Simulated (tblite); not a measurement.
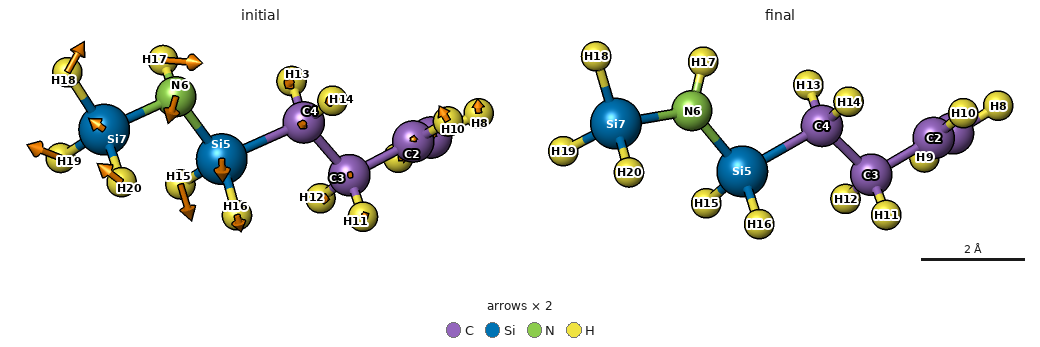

The structure of C₄H₁₃NSi₂ before (left) and after (right) a relaxation, at one scale. The orange arrows give the displacements, 2 times their true length.

Style: ball-and-stick. Shown at a tilt.

These are results of tblite, GFN2-xTB geometry optimisation, gas phase, not measurements. 

Q: What changed between the two?

A: The energy falls by 0.423 eV in 67 geometry steps. An H atom moves most after the best rigid fit: 0.52 Å. Largest moves by element: H 0.52 Å, N 0.31 Å, Si 0.27 Å, C 0.10 Å. Among the contacts that change: Si–Si 2.784 → 3.105 Å, N–Si 1.686 → 1.731 Å, C–C 1.348 → 1.320 Å, H–Si 1.489 → 1.462 Å. Among the angles between lasting bonds that change: Si–N–Si 110.4° → 127.6°, Si–N–H 109.3° → 115.5°, Si–N–H 109.9° → 115.8°. Cost: 0.85 s on 1 thread of Arm Neoverse N1 (shared host).
